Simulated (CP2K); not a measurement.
# SiH2ClF (SMILES F[SiH2]Cl) at MNDOD

Aim: the vertical singlet–triplet gap of SiH2ClF at MNDOD, from 2 runs. 

The calculation is run with CP2K 2026.2.

3 further runs of the same task are left out: 1 that didn't finish, 2 set aside as unsound or not needed.

### Step 1. The structure to begin with

SiH2ClF: 5 atoms, total charge 0, spin state singlet. As SMILES, `F[SiH2]Cl`. The shape is that of a GFN2-xTB optimisation.

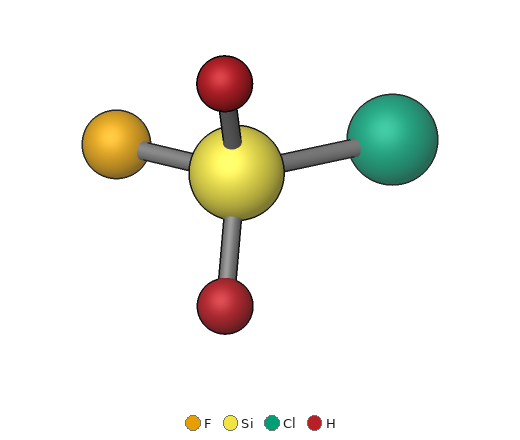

The structure, seen from a chosen angle (fluorine amber, silicon yellow, chlorine teal, hydrogen red).

### Step 2. Energy and gradient at MNDOD

File gas.inp:

```
&GLOBAL
   PROJECT_NAME gas
   RUN_TYPE ENERGY_FORCE
   PRINT_LEVEL MEDIUM
&END GLOBAL

&FORCE_EVAL
   METHOD QUICKSTEP
   &DFT
      &QS
         METHOD MNDOD
         EPS_DEFAULT 1.0E-10
         &SE
            &COULOMB
               CUTOFF [angstrom] 50
               RC_RANGE [angstrom] 0
            &END COULOMB
            &EXCHANGE
               CUTOFF [angstrom] 50
               RC_RANGE [angstrom] 0
            &END EXCHANGE
         &END SE
      &END QS
      &POISSON
         PERIODIC NONE
         POISSON_SOLVER ANALYTIC
      &END POISSON
      &SCF
         SCF_GUESS ATOMIC
         EPS_SCF 1.0E-07
         MAX_SCF 150
         &DIAGONALIZATION
            ALGORITHM STANDARD
         &END DIAGONALIZATION
         &MIXING
            METHOD DIRECT_P_MIXING
            ALPHA 0.4
         &END MIXING
      &END SCF
      &PRINT
         &MOMENTS
            PERIODIC F
            REFERENCE COM
            MAX_MOMENT 1
         &END MOMENTS
         &MO ON
            ENERGIES T
            OCCUPATION_NUMBERS T
            NDIGITS 6
            &EACH
               QS_SCF 0
            &END EACH
            ADD_LAST NUMERIC
         &END MO
         &HIRSHFELD OFF
         &END HIRSHFELD
      &END PRINT
   &END DFT
   &SUBSYS
      &CELL
         ABC 14.5 14.5 14.7
         PERIODIC NONE
      &END CELL
      &COORD
         F     -0.461460     0.130900     1.478720
         Si     0.101600    -0.073160    -0.011050
         Cl    -1.076700     0.968160    -1.238580
         H     -0.006840    -1.496990    -0.253570
         H      1.443390     0.471100     0.024480
      &END COORD
      &TOPOLOGY
         &CENTER_COORDINATES
         &END CENTER_COORDINATES
      &END TOPOLOGY
   &END SUBSYS
   &PRINT
      &FORCES ON
      &END FORCES
   &END PRINT
&END FORCE_EVAL
```

On the command line:

```sh
OMP_NUM_THREADS=1 cp2k.psmp -i gas.inp > gas.out 2>&1
```

Output:

```text
CP2K| version string:                                       CP2K version 2026.2
[...]
 GLOBAL| Method name                                                        CP2K
[...]
 GLOBAL| Run type                                                   ENERGY_FORCE
[...]
                             - Atoms:                                          5
[...]
                             - Spherical basis functions:                     24
[...]
 Number of electrons:                                                         20
[...]
     1 P_Mix/Diag. 0.40E+00    0.0     0.70205070       -28.6409687089 -2.86E+01
[...]
    16 DIIS/Diag.  0.44E-07    0.0     0.00000006       -31.6864768187 -3.73E-13
  *** SCF run converged in    16 steps ***
  Core-core repulsion energy [eV]:                            850.45793139835598
  Core Hamiltonian energy [eV]:                             -1434.47526343045979
  Two-electron integral energy [eV]:                         -556.43110348612731
  Electronic energy [eV]:                                   -1712.69081517352333
  Total energy [eV]:                                         -862.23288377516735
  Atomic reference energy [eV]:                               856.90189120273351
  Heat of formation [kcal/mol]:                              -122.93561894827441
[...]
 SE_DIPOLE| Moment [Debye]         -0.26637980       0.09538519       0.70474624
 SE_DIPOLE| Derivative [a.u.]       0.00000000       0.00000000       0.00000000
 ENERGY| Total FORCE_EVAL ( QS ) energy [hartree]            -31.686476818687115
 FORCES| Atomic forces [hartree/bohr]
 FORCES|   Atom     x               y               z               |f|
 FORCES|      1 -3.16859794E-02  1.20298080E-02  8.01395403E-02   8.70118584E-02
 FORCES|      2  5.14691916E-02 -3.21331984E-02 -4.10806110E-02   7.32750757E-02
 FORCES|      3 -1.86287443E-02  1.72746919E-02 -2.50597183E-02   3.56852151E-02
 FORCES|      4  7.30886725E-03  1.20976735E-02 -5.49482972E-03   1.51646430E-02
 FORCES|      5 -8.46333513E-03 -9.26897499E-03 -8.50438131E-03   1.51613469E-02
 FORCES| Sum    -3.19189120E-16 -2.35922393E-16 -6.66133815E-16
 FORCES| Total atomic force                                       7.75419453E-16
[...]
```

Wall time 0.4 s (1 thread of Arm Neoverse N1, shared host); peak memory 0.14 GiB.

### Step 3. The triplet, same level

File mol.inp:

```
&GLOBAL
 PROJECT mol
 RUN_TYPE ENERGY_FORCE
 PRINT_LEVEL MEDIUM
&END GLOBAL

&FORCE_EVAL
 METHOD Quickstep
 &DFT
  MULTIPLICITY 3
  UNRESTRICTED_KOHN_SHAM T
  &QS
   METHOD MNDOD
   EPS_DEFAULT 1.0E-10
   &SE
    &COULOMB
     CUTOFF [angstrom] 50
     RC_RANGE [angstrom] 0
    &END COULOMB
    &EXCHANGE
     CUTOFF [angstrom] 50
     RC_RANGE [angstrom] 0
    &END EXCHANGE
   &END SE
  &END QS
  &POISSON
   PERIODIC NONE
   POISSON_SOLVER ANALYTIC
  &END POISSON
  &SCF
   SCF_GUESS ATOMIC
   EPS_SCF 1.0E-07
   MAX_SCF 50
   &OT
    MINIMIZER DIIS
    PRECONDITIONER FULL_SINGLE_INVERSE
   &END OT
   &OUTER_SCF
    EPS_SCF 1.0E-07
    MAX_SCF 10
   &END OUTER_SCF
  &END SCF
  &PRINT
   &MOMENTS
    PERIODIC F
    REFERENCE COM
    MAX_MOMENT 1
   &END MOMENTS
   &MO_CUBES
    NLUMO 5
    NHOMO -1
    WRITE_CUBE F
   &END MO_CUBES
   &HIRSHFELD OFF
   &END HIRSHFELD
  &END PRINT
 &END DFT
 &SUBSYS
  &CELL
   ABC 14.5 14.5 14.7
   PERIODIC NONE
  &END CELL
  &COORD
   F     -0.461460     0.130900     1.478720
   Si     0.101600    -0.073160    -0.011050
   Cl    -1.076700     0.968160    -1.238580
   H     -0.006840    -1.496990    -0.253570
   H      1.443390     0.471100     0.024480
  &END COORD
  &TOPOLOGY
   &CENTER_COORDINATES
   &END CENTER_COORDINATES
  &END TOPOLOGY
 &END SUBSYS
 &PRINT
  &FORCES ON
  &END FORCES
 &END PRINT
&END FORCE_EVAL
```

On the command line:

```sh
OMP_NUM_THREADS=1 cp2k.psmp -i mol.inp > mol.out 2>&1
```

Output:

```text
CP2K| version string:                                       CP2K version 2026.2
[...]
 GLOBAL| Method name                                                        CP2K
[...]
 GLOBAL| Run type                                                   ENERGY_FORCE
[...]
                             - Atoms:                                          5
[...]
                             - Spherical basis functions:                     24
[...]
 Number of electrons:                                                         11
[...]
     1 OT DIIS     0.80E-01    0.0     0.18641331       -28.3221096998 -2.83E+01
[...]
    38 OT DIIS     0.80E-01    0.0     0.00000009       -31.4554012440 -2.44E-12
  *** SCF run converged in    38 steps ***
  Core-core repulsion energy [eV]:                            850.45793139835598
  Core Hamiltonian energy [eV]:                             -1430.58133238014193
  Two-electron integral energy [eV]:                         -551.64319326093903
  Electronic energy [eV]:                                   -1706.40292901061139
  Total energy [eV]:                                         -855.94499761225541
  Atomic reference energy [eV]:                               856.90189120273351
  Heat of formation [kcal/mol]:                                22.06649216158212
[...]
 SE_DIPOLE| Moment [Debye]         -0.02378875       0.83507995       0.20797012
 SE_DIPOLE| Derivative [a.u.]       0.00000000       0.00000000       0.00000000
 *** WARNING in qs_scf_post_se.F:140 :: Printing of MO cube files not ***
 *** implemented for Semi-Empirical method.                           ***
 ENERGY| Total FORCE_EVAL ( QS ) energy [hartree]            -31.455401243992824
 FORCES| Atomic forces [hartree/bohr]
 FORCES|   Atom     x               y               z               |f|
 FORCES|      1 -2.89235583E-02  2.51421785E-03  7.46556147E-02   8.01021493E-02
 FORCES|      2  5.55706996E-02  1.04338593E-01 -2.60318195E-02   1.21046686E-01
 FORCES|      3 -2.50168598E-02  1.83806278E-02 -2.81841458E-02   4.19289497E-02
 FORCES|      4 -7.87588172E-03 -1.19823164E-01 -1.79305392E-02   1.21413032E-01
 FORCES|      5  6.24560020E-03 -5.41027476E-03 -2.50911028E-03   8.63563717E-03
 FORCES| Sum    -4.30211422E-16  5.55111512E-17 -6.80011603E-16
 FORCES| Total atomic force                                       8.06584859E-16
[...]
```

It took 2.1 s on 1 thread of Arm Neoverse N1, shared host; peak memory 0.14 GiB.

### Step 4. Outcome

At MNDOD:

| quantity | value |
| --- | --- |
| singlet: total energy | -31.68648 Eh |
| singlet: dipole moment | 0.76 D |
| singlet: HOMO energy | -12.84 eV |
| singlet: heat of formation at this unrelaxed shape | -122.9 kcal/mol |
| singlet: largest force on an atom | 4.474 eV/Å |
| triplet: total energy | -31.45540 Eh |
| triplet: dipole moment | 0.86 D |
| triplet: heat of formation at this unrelaxed shape | 22.1 kcal/mol |
| triplet: largest force on an atom | 6.243 eV/Å |
| vertical energy of the triplet above the singlet | 6.288 eV |

**Reading.** At this shape the triplet lies 6.29 eV (145 kcal/mol) above the singlet. The largest force (singlet) is 4.47 eV/Å: the shape isn't a stationary point for this species at this level.
